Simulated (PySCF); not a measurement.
# CuNH2 (SMILES [NH2][Cu]): MP2/ma-def2-TZVP

What is the vertical singlet–triplet gap of CuNH2 at MP2/ma-def2-TZVP? The job is set up through a Python script.

The results are computed with PySCF 2.14.0.

## (1) The system as given

CuNH2: 4 atoms, total charge 0, spin state singlet. SMILES: `[NH2][Cu]`. Geometry: relaxed at PBE0-D4/def2-TZVP.

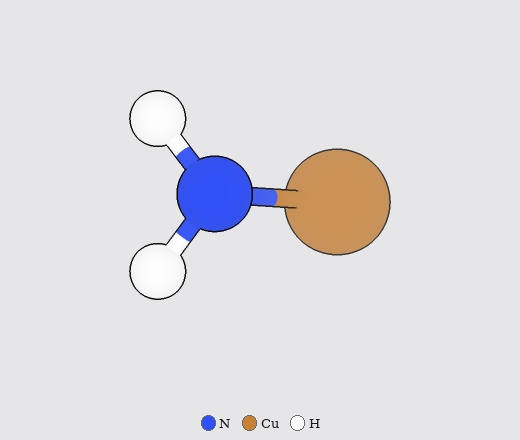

Viewed from a chosen angle; nitrogen blue, copper orange, hydrogen white.

## (2) The energy at MP2/ma-def2-TZVP

input.py reads:

```python
from pyscf import gto, scf, mp

system = gto.M(
    atom=[
    ('N', (-0.277300, 0.250900, 0.117500)),
    ('Cu', (1.383600, -0.301600, 0.652600)),
    ('H', (-0.862400, -0.581500, 0.055500)),
    ('H', (-0.188400, 0.571900, -0.845900)),
],
    verbose=3,
    basis='ma-def2-tzvp',
    max_memory=1860,
)

mf = scf.RHF(system)
mf.conv_tol = 1e-10
mf.kernel()
if not mf.converged:
    mf = mf.newton().run(mf.mo_coeff, mf.mo_occ)

pt = mp.MP2(mf, frozen=6).run()
etot = pt.e_tot
print(f'total energy: {etot:.8f} hartree')
```

On the command line:

```bash
$ OMP_NUM_THREADS=1 python input.py
```

Log:

```text
converged SCF energy = -1694.53347564855
E(RMP2) = -1695.45974826083  E_corr = -0.926272612283963
E(SCS-RMP2) = -1695.38144307053  E_corr = -0.847967421980872
total energy: -1695.45974826 hartree
```

It took 2 s on 1 thread of Intel Xeon Platinum 8488C (Sapphire Rapids), shared host; peak memory 0.24 GiB.

## (3) The triplet at the same level

run.py reads:

```python
from pyscf import gto, scf, mp

mol = gto.Mole()
mol.atom = '''
N   -0.277300   0.250900   0.117500
Cu   1.383600  -0.301600   0.652600
H   -0.862400  -0.581500   0.055500
H   -0.188400   0.571900  -0.845900
'''
mol.basis = 'ma-def2-tzvp'
mol.max_memory = 1860
mol.spin = 2
mol.verbose = 3
mol.build()

mf = scf.UHF(mol)
mf.conv_tol = 1e-10
mf.kernel()
if not mf.converged:
    mf = mf.newton().run(mf.mo_coeff, mf.mo_occ)

pt = mp.MP2(mf, frozen=6).run()
e_final = pt.e_tot
print('E = %.10f Eh' % e_final)
```

On the command line:

```bash
$ OMP_NUM_THREADS=1 python run.py
```

Log:

```text
WARN: HOMO -0.0396769272247042 >= LUMO -0.24597418989805

converged SCF energy = -1694.47963898674  <S^2> = 2.0291008  2S+1 = 3.0193382
E(UMP2) = -1695.37202583934  E_corr = -0.892386852606727
E(SCS-UMP2) = -1695.29313535236  E_corr = -0.813496365625452
E = -1695.3720258393 Eh
```

Run time: 3.9 s. Hardware: 1 thread of Intel Xeon Platinum 8488C (Sapphire Rapids), shared host; peak memory 0.25 GiB.

## (4) Results

At MP2/ma-def2-TZVP, 6 core orbitals frozen:

```
                                                           quantity           value
                                              singlet: total energy  -1695.45975 Eh
                      singlet: dipole moment (Hartree–Fock density)          4.81 D
                       singlet: HOMO energy (Hartree–Fock orbitals)        -8.68 eV
                       singlet: LUMO energy (Hartree–Fock orbitals)        -0.05 eV
                     singlet: HOMO–LUMO gap (Hartree–Fock orbitals)         8.63 eV
               singlet: correlation energy (6 core orbitals frozen)      -926.3 mEh
                                              triplet: total energy  -1695.37203 Eh
                      triplet: dipole moment (Hartree–Fock density)          3.71 D
triplet: HOMO energy (Hartree–Fock orbitals) (highest over α and β)        -5.71 eV
 triplet: LUMO energy (Hartree–Fock orbitals) (lowest over α and β)         0.04 eV
               triplet: correlation energy (6 core orbitals frozen)      -892.4 mEh
                         triplet: ⟨S²⟩ of the reference determinant           2.029
                   vertical energy of the triplet above the singlet        2.387 eV
```

In words: At this shape the triplet lies 2.39 eV (55 kcal/mol) above the singlet.
